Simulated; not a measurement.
# Into the barrier: Zr/GaN/NbN

The density of states of Zr/GaN/NbN, layer by layer along the current (PBE). Dotted lines bound the barrier, the dashed one is the Fermi level; the scale's end colour stands for higher values too. The parts are Zr hcp (0001), GaN wurtzite (0001) and NbN rock salt (111). To fit on one net, parts of the stack are strained in the plane by up to 3.4 %. The stack stands between vacuum, so its outermost layers are free surfaces.

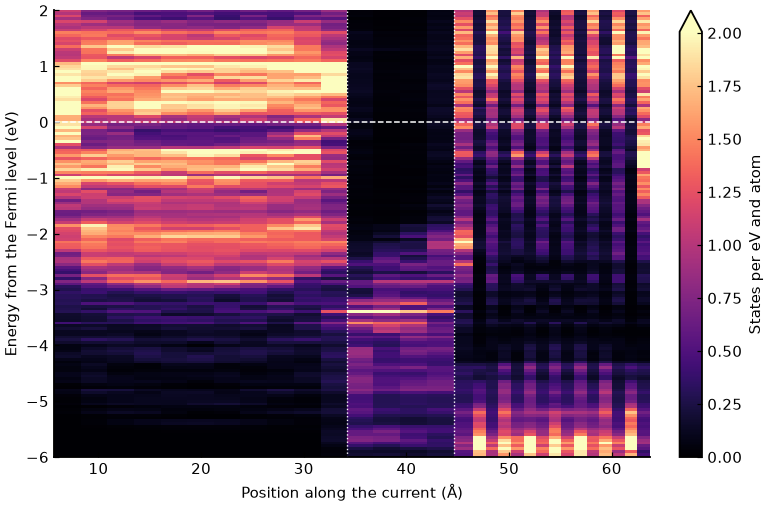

Within 0.15 eV of the Fermi level the layers inside the left electrode have 0.72 to 1.0 states per eV and atom and those inside the right one about 0.19 (N) and about 0.92 (Nb); the barrier's first layer has 0.086 (Ga/N), its last one 0.12 (Ga/N), and those between them 0.021 to 0.034. Only some of the empty bands were computed, so the map stops below the last of them and may lack states near its top.

Run time: 3.5 min on 4 threads of Arm Neoverse V2, shared host (SCF, transmission and DOS, PBE, Zr11Nb8Ga4N11, 34 atoms, k-mesh 12×12×1, cutoff 420 eV).
